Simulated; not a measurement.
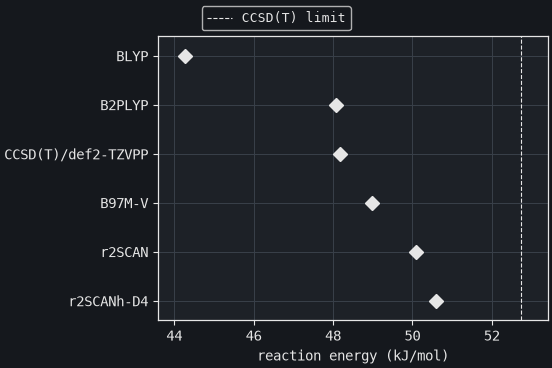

Electronic reaction energy of C₂H₆S₂ (CSSC) + SiNH₃O (N[Si]O) [singlet] → CH₅NOSi (CO[Si]N) [singlet] + CH₄S₂ (CSS) (SMILES in brackets) at several levels (functionals in def2-TZVPP unless a basis is named), isolated molecules at PBE0-D4 triple-zeta geometries, minima by their frequencies, no zero-point or thermal terms. The line is frozen-core CCSD(T) at the basis limit (MP2 extrapolated from triple and quadruple zeta, plus CCSD(T) less MP2 in a smaller set). B2PLYP holds a correlation term that converges slowly with the basis, so part of the distance to the limit is basis error. No dispersion term is added to BLYP, B2PLYP and r2SCAN. The distance of CCSD(T)/def2-TZVPP to the limit includes basis error. The limit lies 4.6 kJ/mol from CCSD(T)/def2-TZVPP, so the line itself is uncertain by a part of that.

> What range do the values span, the line included?

From 44.3 kJ/mol (BLYP) to 52.7 kJ/mol (CCSD(T) limit).

> Which level comes closest to the line (CCSD(T) limit), and which misses most?

Closest r2SCANh-D4 (50.6 kJ/mol), against 52.7 kJ/mol; farthest BLYP (44.3 kJ/mol).

Known limits of this run: one conformer of each flexible molecule.
